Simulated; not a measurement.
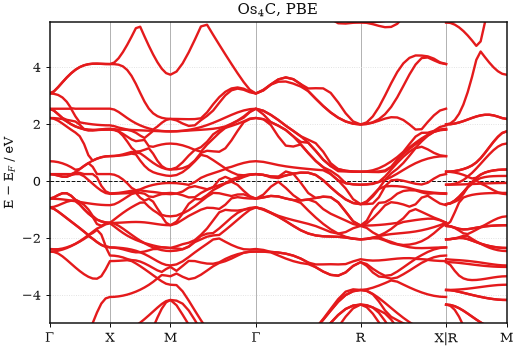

Band structure. Energies are counted from the Fermi level.

What lattice type does the k path imply?

A simple cubic lattice: the path Γ–X–M–Γ–R–X|R–M runs through the special points of its Brillouin zone.

The material is Os4C, space group Pm-3m, 5 atoms in the cell.

Level of theory: DFT PBE, scalar-relativistic, plane waves, PAW, no spin polarisation, 8×8×8 k mesh, 420 eV cutoff, Gaussian smearing of 0.1 eV.

Metal, semiconductor or insulator?

A metal: bands cross the Fermi level along this path.

Which levels at M lie nearest to the Fermi level?

At M the nearest levels lie 0.07 eV below and 0.18 eV above the Fermi level.

The structure is an invented one, so it need not be a known or stable phase. Spin-orbit coupling is left out, which matters for Os.

The PBE single point behind this (5 atoms in its input) took 74 s (wall time) on one thread of Intel Xeon Platinum 8488C (Sapphire Rapids), with a peak memory of 0.52 GiB. The host was shared, so the time is rough. The program was a development build.
